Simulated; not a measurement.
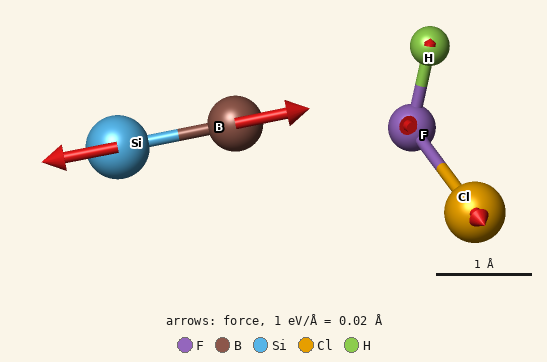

Starting geometry of BSiHClF with the computed forces as red arrows. The picture is a ball-and-stick view, seen at a tilt.

Theory: RKS PBE-D4/def2-SVP.

The input:
```yaml
crystal:
  periodic: [false, false, false]
  atoms:
    - {symbol: F, position_ang: [-0.079027, 0.981455, 0.004678]}
    - {symbol: B, position_ang: [0.182096, -0.833968, 0.698199]}
    - {symbol: Si, position_ang: [0.117333, -1.784034, 1.528003]}
    - {symbol: Cl, position_ang: [-1.146435, 0.672693, -1.174180]}
    - {symbol: H, position_ang: [0.723122, 1.027017, -0.422618]}
basis:
  gaussian: {orbitals: def2-SVP}
hamiltonian: {xc: pbe, dispersion: d4}
relax: {f_tol: 0.03, max_steps: 250}
```

Command:
```bash
dft run in.yaml --threads 2 --pin off --events-out ev --progress --plain --max-ram 4352MiB
```

### Is this structure relaxed? If not, where do the atoms go?

It isn't relaxed: the largest force vector, on Si3, is 40.91 eV/Å. The final displacements follow the starting forces only in part (cosine between the two patterns 0.35). F1 moves most after the best rigid fit: 1.00 Å. By element the largest moves are F 1.00 Å, B 0.79 Å, Cl 0.64 Å, H 0.44 Å, Si 0.05 Å. Some distances before and after: F1–Cl4 1.620 → 2.800 Å, B2–Cl4 2.746 → 1.765 Å, B2–Si3 1.263 → 1.909 Å, Cl4–H5 2.046 → 2.401 Å. New bonds form: B2–Cl4 (2.75 → 1.77 Å). Bonds break: F1–Cl4 (1.62 → 2.80 Å). After 15 accepted moves (16 points after the start) the energy has fallen by 415.6 kcal/mol. Largest force component: 31 eV/Å at the start, 0.02 eV/Å at the end. The line search rejected the trial step at point 14 of the run, counted from 0.

The run behind this (5 atoms in its input) took 37 s of wall time on 2 threads of Arm Neoverse N1. The host was shared, and the program was a development build.
